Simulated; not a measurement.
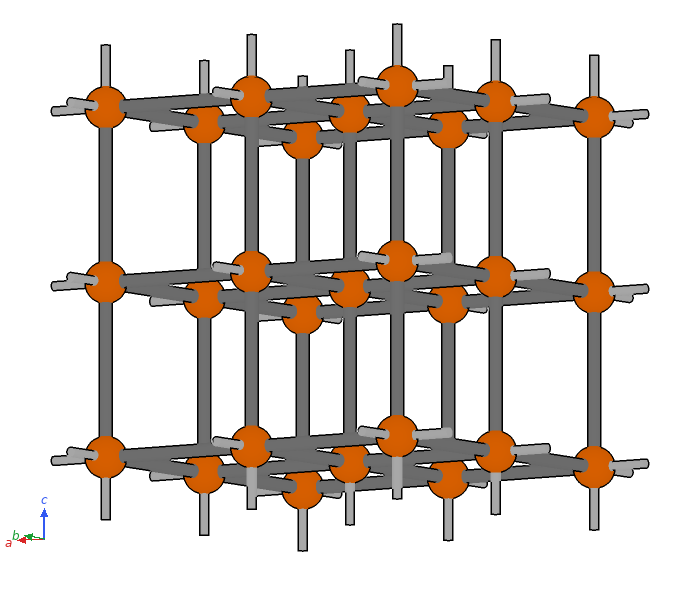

A cut-out of a periodic net derived from a crystal structure. Nodes are coloured by topological kind. Short stubs are edges that leave the cut-out.

### Classify the net: periodicity, connectivity, name.

A uninodal 6-connected, three-periodic net. It is the pcu net, known from NaCl, ReO3 and the B-X framework of perovskite.

### Give point symbol and coordination sequence.

4¹²·6³, sequence 6, 18, 38, 66, 102.

Origin of the net. The compound is FrCl (space group Fm-3m, No. 225), taken as the input geometry of an electronic-structure calculation (not necessarily at equilibrium); the starting structure was generated, so it need not be a known form of this composition. Bonds are taken as Cl–Fr below 4 Å; no other contact counts. Atoms with one bond or none are removed and atoms with two bonds are replaced by edges, until no such atom is left. Fr and Cl are 6-connected nodes.

Time and hardware: the PBEsol single point behind this (2 atoms in its input) needed 0.99 s on 4 threads of Arm Neoverse V2, with a peak memory of 0.54 GiB. The host was shared, so the time is rough. The program was a development build.
